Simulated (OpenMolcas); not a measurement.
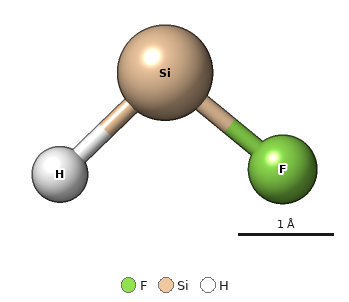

*The structure (ball-and-stick view, seen on its broad side).*

SiHF: excited-state calculation (part 1 of 3)

SiHF, SMILES F[SiH], computed with CASPT2/pc-1 (OpenMolcas 26.06).

Some settings of this run were made unusual or wrong on purpose. The geometry comes from this level: PBE0-D4/def2-TZVP.

### Input
```
&GATEWAY
Coord
mol.xyz
Basis
pc-1
Group
NoSym
&SEWARD
&RASSCF
FileOrb
$CurrDir/step2.RasOrb
Spin
1
Nactel
12 0 0
Inactive
6
Ras2
9
CIRoot
4 4 1
OrbListing
Nothing
OrbAppear
Compact
CAS=6,6
&CASPT2
Multistate
all
```

### File mol.xyz
```
3

F     -1.090200     0.024400    -0.602300
Si     0.186800     0.629400     0.173800
H      0.892400    -0.718600     0.415300
```

Command:
```bash
export MOLCAS_MEM=1860
pymolcas step11.input > step11.log
```

### The program's output
```
--- Start Module: gateway ---

                                              &GATEWAY

                       available to each process: 1.9 GB of memory, 1 thread

++    Symmetry information:
      ---------------------

                    Character Table for C1

                             E
                    a        1  x, y, xy, Rz, z, xz, Ry, yz, Rx, I
--

++    Basis set information:
      ----------------------

      Basis set label: F.PC-1.........

      Electronic valence basis set:
      ------------------
      Associated Effective Charge   9.000000 au
      Associated Actual Charge      9.000000 au
      Nuclear Model: Point charge

      Shell  nPrim  nBasis  Cartesian Spherical Contaminant
         s       7       3        X
         p       4       2        X
         d       1       1                 X

      Basis set label: SI.PC-1.........

      Electronic valence basis set:
      ------------------
      Associated Effective Charge  14.000000 au
      Associated Actual Charge     14.000000 au
      Nuclear Model: Point charge

      Shell  nPrim  nBasis  Cartesian Spherical Contaminant
         s      11       4        X
         p       8       3        X
         d       1       1                 X

      Basis set label: H.PC-1.........

      Electronic valence basis set:
      ------------------
      Associated Effective Charge   1.000000 au
      Associated Actual Charge      1.000000 au
      Nuclear Model: Point charge

      Shell  nPrim  nBasis  Cartesian Spherical Contaminant
         s       4       2        X
         p       1       1        X
--

++    Molecular structure info:
      -------------------------

                    ************************************************
                    **** Cartesian Coordinates / bohr, angstrom ****
                    ************************************************

     Center  Label                x              y              z                     x              y              z
        1      F1              -2.060179       0.046109      -1.138182             -1.090200       0.024400      -0.602300
        2      SI2              0.353001       1.189394       0.328434              0.186800       0.629400       0.173800
        3      H3               1.686392      -1.357957       0.784803              0.892400      -0.718600       0.415300

                    ***************************************
                    *    InterNuclear Distances / bohr    *
                    ***************************************

               1 F1            2 SI2           3 H3
    1 F1       0.000000
    2 SI2      3.046556        0.000000
    3 H3       4.439152        2.911220        0.000000

                    *******************************************
                    *    InterNuclear Distances / angstrom    *
                    *******************************************

               1 F1            2 SI2           3 H3
    1 F1       0.000000
    2 SI2      1.612168        0.000000
    3 H3       2.349098        1.540551        0.000000
--

            Nuclear Potential Energy             48.19457534 au

--- Stop Module: gateway /rc=_RC_ALL_IS_WELL_ ---

--- Start Module: seward ---

                                              &SEWARD

                       available to each process: 1.9 GB of memory, 1 thread

               SEWARD will generate:
                  Multipole Moment integrals up to order  2
                  Kinetic Energy integrals
                  Nuclear Attraction integrals (point charge)
                  One-Electron Hamiltonian integrals
                  Velocity integrals
                  Orbital angular momentum around ( -0.5745   0.6832  -0.2427 )
                  Velocity quadrupole around ( -0.5745   0.6832  -0.2427 )
                  Two-Electron Repulsion integrals

                   Integrals are discarded if absolute value <: 1.00E-14
                   Integral cutoff threshold is set to       <: 1.00E-16

            Nuclear Potential Energy             48.19457534 au

      Basis set specifications :
      Symmetry species         a
      Basis functions           37

--- Stop Module: seward /rc=_RC_ALL_IS_WELL_ ---

--- Start Module: rasscf ---

                                              &RASSCF

                       available to each process: 1.9 GB of memory, 1 thread

      Header of the ONEINT file:
      --------------------------

      OrdInt status: non-squared

      Cartesian coordinates in angstrom:
      -----------------------------------------------------
      No.  Label        X            Y            Z
      -----------------------------------------------------
       1   F1        -1.09020000   0.02440000  -0.60230000
       2   SI2        0.18680000   0.62940000   0.17380000
       3   H3         0.89240000  -0.71860000   0.41530000
      -----------------------------------------------------
      Nuclear repulsion energy =   48.19457534

++    Wave function specifications:
      -----------------------------

      Number of closed shell electrons          12
      Number of electrons in active shells      12
      Max number of holes in RAS1 space          0
      Max nr of electrons in RAS3 space          0
      Number of inactive orbitals                6
      Number of active orbitals                  9
      Number of secondary orbitals              22
      Spin quantum number                      0.0
      State symmetry                             1
--

++    Orbital specifications:
      -----------------------

      Symmetry species                           1
                                                 a
      Frozen orbitals                            0
      Inactive orbitals                          6
      Active orbitals                            9
      RAS1 orbitals                              0
      RAS2 orbitals                              9
      RAS3 orbitals                              0
      Secondary orbitals                        22
      Deleted orbitals                           0
      Number of basis functions                 37
--

++    CI expansion specifications:
      ----------------------------

      Number of CSFs                          2520
      Number of spin combinations             3570
      Number of determinants                  7056
      Number of root(s) required                 4
      Root chosen for geometry opt.              4
      CI roots used                              1     2     3     4
      weights                                0.250 0.250 0.250 0.250
      highest root included in the CI            4
      max. size of the explicit Hamiltonian    200
--

++    Optimization specifications:
      ----------------------------

      RASSCF algorithm: Conventional
      Maximum number of macro iterations       200
      Maximum number of SX iterations          100
      Threshold for RASSCF energy            1.000E-08
      Threshold for max MO rotation          1.000E-01
      Threshold for max BLB element          1.000E-04
      Level shift parameter                  5.000E-01
      Make Quasi-Newton update
--

      The MO-coefficients are taken from the file:
      step2.RasOrb
      Title: RASSCF average (pseudo-natural) orbitals

      Total molecular charge    0.00

      ************************************************************************************************************************
      *                                            Wave function control section                                             *
      ************************************************************************************************************************

                                         RASSCF iterations: Energy and convergence statistics
                                         ----------------------------------------------------

          iter iter root      energy       change     param      element    value   shift minimum  type update hh:mm:ss
 Nr of preliminary CI iterations:   5
        1   1    5    0  -388.78507117    0.00E+00   4.12E-04    2  14 1 -8.91E-05   0.08   0.00    SX    NO    0:00:00
        2   1    4    0  -388.78507122   -4.98E-08*  9.93E-05   10  26 1 -1.43E-05   0.08   0.00    SX    NO    0:00:00
        3   1    4    0  -388.78507122   -3.27E-09  -4.06E-05   10  26 1  7.36E-06   0.08   0.00    SX    NO    0:00:00
        4   7    5    0  -388.78507542   -4.20E-06*  4.02E-04    2  14 1  8.21E-05   0.08   0.00    SX    NO    0:00:00
        5   1    4    0  -388.78507545   -3.39E-08*  1.37E-04   10  26 1  2.02E-05   0.08   1.14    QN   YES    0:00:00
        6   3    4    0  -388.78507546   -5.76E-09   1.34E-04    9  27 1  1.38E-05   0.08   1.04    QN   YES    0:00:00
      Convergence after  6 iterations
        7   1    4    0  -388.78507546   -1.51E-10   1.34E-04    2  28 1  1.20E-05   0.08   1.04    QN   YES    0:00:00

      ************************************************************************************************************************
                                                      Wave function printout:
                       occupation of active orbitals, and spin coupling of open shells (u,d: Spin up or down)
      ************************************************************************************************************************

      Note: transformation to natural orbitals
      has been made, which may change the order of the CSFs.

      printout of CI-coefficients larger than  0.05 for root  1
      energy=    -388.940278
      conf/sym  111111111     Coeff  Weight
             1  222222000   0.97656 0.95366
             4  222220200  -0.08595 0.00739
             5  2222ud200   0.08094 0.00655
             6  222202200  -0.05945 0.00353
            21  22222u00d   0.05361 0.00287
            41  222220002  -0.06830 0.00467
            42  2222ud002  -0.05261 0.00277

      printout of CI-coefficients larger than  0.05 for root  2
      energy=    -388.825159
      conf/sym  111111111     Coeff  Weight
             2  22222ud00  -0.97497 0.95057
             3  2222u2d00  -0.07568 0.00573
            24  2222udu0d   0.13883 0.01927
            26  2222uud0d  -0.07526 0.00566
            45  22220ud02   0.05958 0.00355

      printout of CI-coefficients larger than  0.05 for root  3
      energy=    -388.701505
      conf/sym  111111111     Coeff  Weight
             1  222222000   0.06510 0.00424
             4  222220200   0.45636 0.20826
             5  2222ud200  -0.06274 0.00394
             6  222202200  -0.08773 0.00770
             7  22222u0d0   0.84871 0.72031
             8  2222u20d0   0.05661 0.00320
            13  2222u02d0  -0.07233 0.00523
            14  22220u2d0   0.07652 0.00585
            30  2222ud0ud  -0.10481 0.01098
            35  2222uu0dd   0.07003 0.00490

      printout of CI-coefficients larger than  0.05 for root  4
      energy=    -388.673360
      conf/sym  111111111     Coeff  Weight
             4  222220200   0.83924 0.70433
             5  2222ud200  -0.09430 0.00889
             6  222202200  -0.15618 0.02439
             7  22222u0d0  -0.46827 0.21928
            15  222220020  -0.05229 0.00273
            28  22220u20d  -0.07308 0.00534
            30  2222ud0ud   0.05647 0.00319
            51  222u22d00   0.06740 0.00454

      Natural orbitals and occupation numbers for root  1
      sym 1:   1.999953   1.995937   1.998643   1.995099   1.980293   1.945690   0.042115   0.014216   0.028054

      Natural orbitals and occupation numbers for root  2
      sym 1:   1.999899   1.995519   1.994398   1.996535   1.957720   1.001781   1.002366   0.012921   0.038861

      Natural orbitals and occupation numbers for root  3
      sym 1:   1.999890   1.995229   1.992327   1.993031   1.927294   0.820770   0.480278   0.759856   0.031326

      Natural orbitals and occupation numbers for root  4
      sym 1:   1.999779   1.994277   1.986913   1.990430   1.919678   0.319137   1.523035   0.244832   0.021918

      ************************************************************************************************************************
      *                                                    Final results                                                     *
      ************************************************************************************************************************

++    Final optimization conditions:
      ------------------------------

      Average CI energy                            -388.78507546
      RASSCF energy for state  4                   -388.67335978
      Super-CI energy                                -0.00000000
      RASSCF energy change                            0.00000000
      Max change in MO coefficients               1.942E-04
      Max non-diagonal density matrix element     1.339E-04
      Maximum BLB matrix element                  1.204E-05
      (orbital pair   2,  28 in symmetry   1)
      Norm of electronic gradient            7.036E-02
--

      Final state energy(ies):
      ------------------------

::    RASSCF root number  1 Total energy:   -388.94027803
::    RASSCF root number  2 Total energy:   -388.82515922
::    RASSCF root number  3 Total energy:   -388.70150480
::    RASSCF root number  4 Total energy:   -388.67335978
      Von Neumann Entropy (Root   1) =  0.31461

      Mulliken population analysis for root number:  1
      -----------------------------------------------

++    Molecular charges:
      ------------------

      Mulliken charges per centre
      ---------------------------

                F1      SI2     H3
      Total    9.5071 13.3329  1.1599

      N-E     -0.5071  0.6671 -0.1599

      Total electronic charge=   24.000000

      Total            charge=   -0.000000
--

      Expectation values of various properties for root number:  1
      -----------------------------------------------------------

++    Molecular properties:
      ---------------------
```

The OpenMolcas run behind this (3 atoms in its input) took 15 s on one thread of Intel Xeon Platinum 8375C (Ice Lake). The host was shared with other jobs, which can slow a run.
